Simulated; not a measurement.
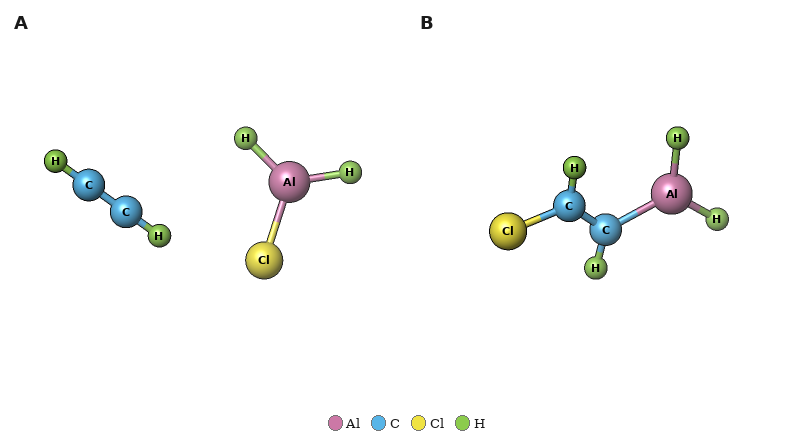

2 stationary structures of one formula. Geometries: PBE0-D4/def2-TZVP. Electronic energies: RHF-CCSD(T) (frozen core)/def2-TZVPP, without zero-point energy. No frequency run is at hand to confirm each as a minimum. Each is one conformer, not always the lowest.

Which is lowest in energy, and by how much?

A is lowest (C1); B lies 21.1 kJ/mol above it (Cs).

Give E(B) − E(A) in kJ/mol at these levels too: PBE0-D4/def2-TZVPP; r2SCAN-D4/def2-TZVPP; ωB97M-V/def2-TZVPP; B3LYP-D4/def2-TZVPP; RHF-CCSD(T) (frozen core)/def2-TZVPP; PBE0-D4/def2-TZVP; PBE-D4/def2-TZVPP.

```json
{"level": "PBE0-D4/def2-TZVPP", "E(B) − E(A) (kJ/mol)": "−11.2"}
{"level": "r2SCAN-D4/def2-TZVPP", "E(B) − E(A) (kJ/mol)": "−2.5"}
{"level": "ωB97M-V/def2-TZVPP", "E(B) − E(A) (kJ/mol)": "+14.1"}
{"level": "B3LYP-D4/def2-TZVPP", "E(B) − E(A) (kJ/mol)": "+11.1"}
{"level": "RHF-CCSD(T) (frozen core)/def2-TZVPP", "E(B) − E(A) (kJ/mol)": "+21.1"}
{"level": "PBE0-D4/def2-TZVP", "E(B) − E(A) (kJ/mol)": "−11.5"}
{"level": "PBE-D4/def2-TZVPP", "E(B) − E(A) (kJ/mol)": "−12.8"}
```

Run times: 14 timed runs behind this (inputs of 8 atoms) needed 2.5 s to 2.9 min of wall time each (median 5.4 s), on 2 threads of Arm Neoverse V1. Among them: PBE-D4/def2-TZVPP (2 runs), 2.5 s each; PBE0-D4/def2-TZVP, 2.9 min. This isn't a like-for-like benchmark. The hosts were shared, and the program was a development build.
